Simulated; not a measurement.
# Calculations on BH4OCl

Part 1: Relaxation

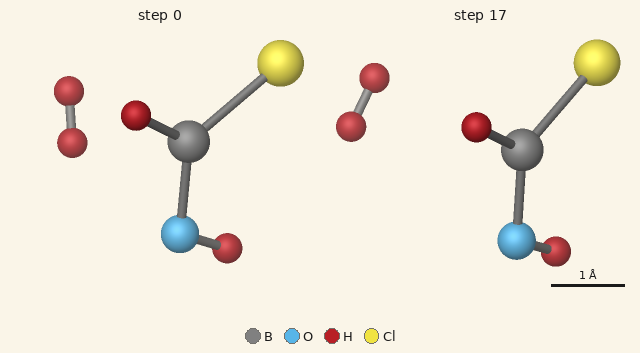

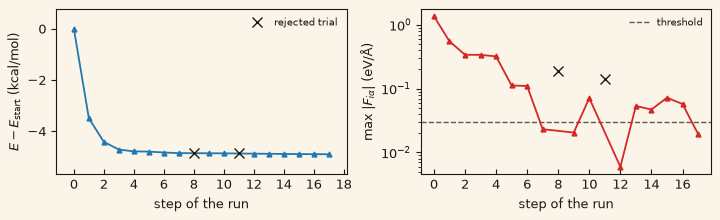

First and last geometry of a relaxation of BH₄OCl, with the history of the run. A ball-and-stick model, seen at a tilt.

The run was meant to prepare an end point of a later path (reaction) calculation, from a guessed geometry; whether the relaxed structure still is that end point isn't judged here.

Computed with an electronic-structure code, RKS r2SCAN/def2-SVP.

Input file:
```yaml
crystal:
  periodic: [false, false, false]
  atoms:
    - { symbol: B, position_ang: [-0.068742, -0.230736, 0.155061] }
    - { symbol: O, position_ang: [-0.050114, -0.440843, 1.511896] }
    - { symbol: H, position_ang: [-0.934445, -0.592276, 1.875019] }
    - { symbol: H, position_ang: [0.968989, -0.066608, -0.425364] }
    - { symbol: Cl, position_ang: [-1.590143, -0.29191, -0.753341] }
    - { symbol: H, position_ang: [-0.149033, 2.128394, 0.581579] }
    - { symbol: H, position_ang: [-0.004412, 1.755279, 1.175749] }
basis:
  gaussian: { orbitals: def2-SVP }
hamiltonian:
  xc: r2scan
relax:
  f_tol: 0.03
  max_steps: 50
output:
  orbitals: {}
```

Launched with:
```bash
dft run input.yaml --threads 1 --pin off --max-ram 2048MiB --backend cpu --events-out ev --progress --plain --runs-dir out
```

Q: Read the history and describe the run.

A: It converged. After 15 accepted moves (17 points after the start) the energy has fallen by 4.90 kcal/mol. The largest force component goes from 1.4 to 0.02 eV/Å. The line search rejected the trial steps at points 8, 11 of the run, counted from 0. The forces were under the threshold at step 7 (counted from 0), but the run went on from there. The largest move after the best rigid fit is that of H7, 0.72 Å. Largest moves by element: H 0.72 Å, O 0.33 Å, B 0.30 Å, Cl 0.05 Å. Some distances before and after: H6–H7 0.716 → 0.759 Å, B1–O2 1.373 → 1.341 Å. The run took 52 s on 1 thread of Arm Neoverse V1, with other jobs on the host, peak memory 0.13 GiB.

| step | E − E(0), kcal/mol | largest force component, eV/Å | note |
| --- | --- | --- | --- |
| 0 | 0.00 | 1.3632 |  |
| 1 | -3.49 | 0.5524 |  |
| 2 | -4.41 | 0.3394 |  |
| 3 | -4.71 | 0.3389 |  |
| 4 | -4.78 | 0.3200 |  |
| 5 | -4.79 | 0.1122 |  |
| 6 | -4.83 | 0.1100 |  |
| 7 | -4.85 | 0.0231 |  |
| 8 | -4.83 | 0.1905 | rejected |
| 9 | -4.86 | 0.0205 |  |
| 10 | -4.86 | 0.0711 |  |
| 11 | -4.86 | 0.1428 | rejected |
| 12 | -4.87 | 0.0059 |  |
| 13 | -4.88 | 0.0535 |  |
| 14 | -4.88 | 0.0470 |  |
| 15 | -4.89 | 0.0721 |  |
| 16 | -4.89 | 0.0574 |  |
| 17 | -4.90 | 0.0195 |  |

Limits of the set-up: the start holds two separate molecules, 2.2 Å apart at their closest, whose relative position is a soft coordinate and is computed without a dispersion correction.

Part 2: Relaxation

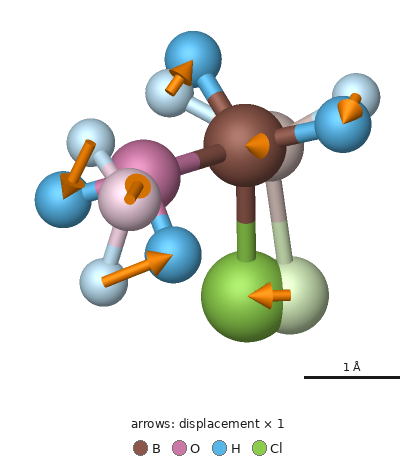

This is a relaxation of BH4OCl. The starting structure is drawn faded, the final one solid; orange arrows show the displacements, at their true length. The two geometries are superimposed by the best rigid fit.

The picture is a ball-and-stick view, seen from a free direction.

The run was meant to prepare an end point of a later path (reaction) calculation, from a guessed geometry; whether the relaxed structure still is that end point isn't judged here.

Computed with RKS r2SCAN/def2-SVP. Set-up: no spin polarisation; force threshold 0.03 eV/Å; at most 50 steps.

Describe the change and its energy.

Answer. An H atom moves most after the best rigid fit: 0.81 Å. Largest moves by element: H 0.81 Å, O 0.61 Å, Cl 0.46 Å, B 0.39 Å. Some distances before and after: B–O 2.598 → 1.668 Å, B–Cl 1.755 → 1.851 Å, H–O 0.985 → 0.973 Å, B–H 1.199 → 1.208 Å. New bonds form, among them: B–O (2.60 → 1.67 Å). Among the angles between lasting bonds that change: H–B–Cl 119.5° → 113.5°, Cl–B–H 117.5° → 113.6°, H–B–H 122.7° → 118.9°. Over 16 accepted moves (20 points after the start) the energy falls by 55.5 kJ/mol. The largest force component goes from 0.77 to 0.018 eV/Å. The line search rejected the trial steps at points 1, 9, 12, 18 of the run, counted from 0. The forces were under the threshold at step 17 (counted from 0), but the run went on from there. Cost: 65 s on 1 thread of Arm Neoverse V1 (shared host), peak memory 0.13 GiB.

Part 3: Path

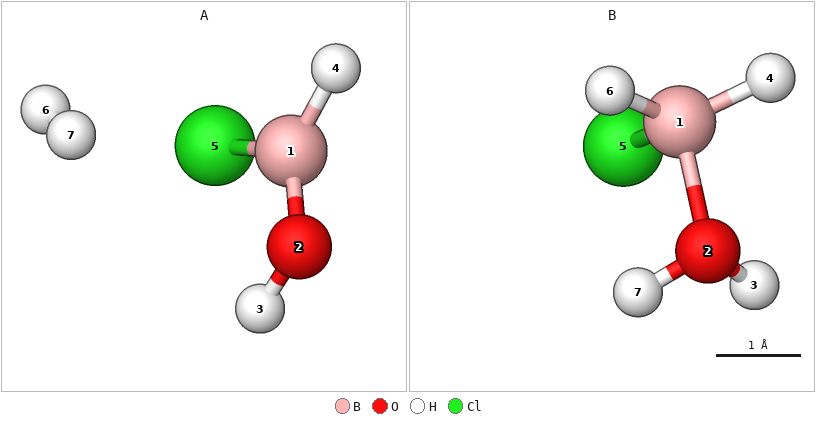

The two relaxed end points of a path for BH$_{4}$OCl, made up at the start of BH₂OCl and H2. A ball-and-stick model, seen from a free direction.

These are results of RKS r2SCAN/def2-SVP, not measurements.

Settings: 7 movable images; climbing image; force threshold 0.05 eV/Å; iteration limit 60.

Start:
```xyz
7

B    -0.0437   -0.5326    0.1285
O    -0.0464   -0.7678    1.4491
H    -0.9318   -0.7548    1.8406
H     0.9968   -0.5176   -0.4688
Cl   -1.5617   -0.2482   -0.7483
H    -0.3485    2.6178    0.6663
H     0.1075    2.4645    1.2532
```

End:
```xyz
7

B     0.0304    0.4148   -0.0478
O    -0.0876    0.2997    1.6117
H    -0.4940   -0.5654    1.7984
H     0.8162   -0.4612   -0.3202
Cl   -1.6982    0.0549   -0.6032
H     0.3594    1.5665   -0.2084
H    -0.7540    0.9521    1.8902
```

### Predict the minimum-energy path and its barrier.

Forward barrier 169.1 kJ/mol, backward barrier 95.7 kJ/mol, with image 4 at the top; the reaction energy is +73.3 kJ/mol. Breaking: H6–H7 (0.76 → 1.04 at the top → 2.45 Å). Forming: B1–H6 (3.21 → 1.36 at the top → 1.21 Å), O2–H7 (3.24 → 1.28 at the top → 0.97 Å). The band converged in 11 iterations, with a climbing image at the top. At the top, the vibrational analysis gives one imaginary mode (1290i cm⁻¹), as a transition state must have.

Energies of the converged images:

```tsv
image	path (Å)	E (kJ/mol)
0	0.00	0.0
1	0.57	1.6
2	1.15	14.8
3	1.72	70.5
4	2.30	169.1
5	2.80	107.8
6	3.29	77.5
7	3.79	74.7
8	4.28	73.3
```

The geometry at the top of the path:

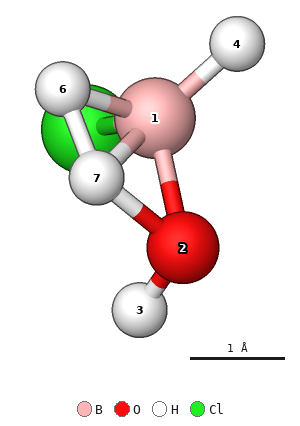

Limits of the set-up: the start holds two separate molecules, 3.2 Å apart at their closest, whose relative position is a soft coordinate and is computed without a dispersion correction.

The run took 3.8 min on 1 thread of Arm Neoverse V1 (shared host), peak memory 0.12 GiB.
